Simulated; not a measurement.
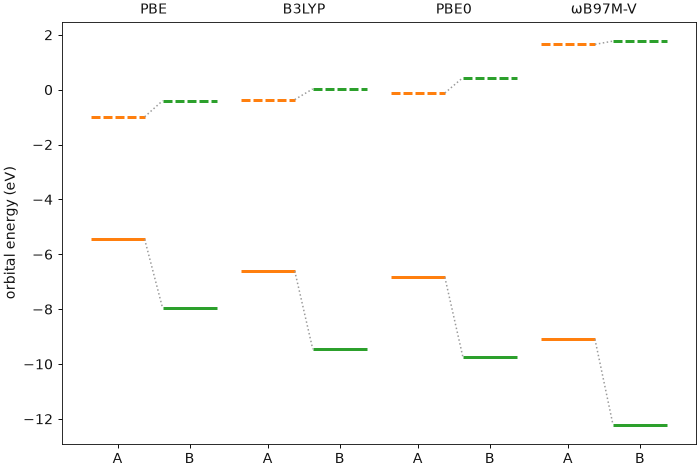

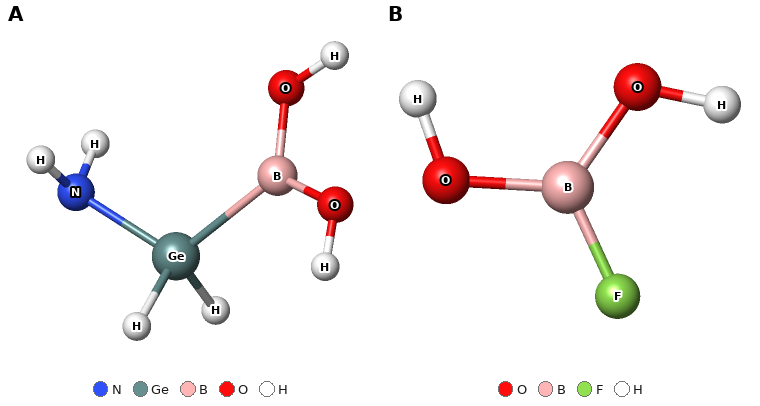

One change: A, BGeNH₆O₂ (SMILES [NH2][GeH2][B](O)O), becomes B, BH₂O₂F (SMILES OB(O)F). GeNH₄ (bound through Ge) on B is replaced by F. HOMO (solid) and LUMO (dashed) computed in def2-TZVPP at PBE0-D4/def2-TZVP geometries, both minima by their frequencies, gas phase. Empty levels above zero depend strongly on the basis.

Question: What does the change do to HOMO and LUMO?

Answer: PBE: the HOMO falls by 2.52 eV, the LUMO rises by 0.59 eV, and the separation goes from 4.46 to 7.57 eV. B3LYP: the HOMO falls by 2.85 eV, the LUMO rises by 0.39 eV, and the separation goes from 6.25 to 9.49 eV. PBE0: the HOMO falls by 2.90 eV, the LUMO rises by 0.56 eV, and the separation goes from 6.72 to 10.18 eV. ωB97M-V: the HOMO falls by 3.11 eV, the LUMO rises by 0.12 eV, and the separation goes from 10.75 to 13.98 eV.

Question: Do the functionals agree on the effect?

Answer: They agree on the direction for both levels; the HOMO shift lies between −3.11 and −2.52 eV and the LUMO shift between 0.12 and 0.59 eV, while the separations themselves differ by up to 6.4 eV between functionals.

Known limits of this run: one conformer of each flexible molecule.
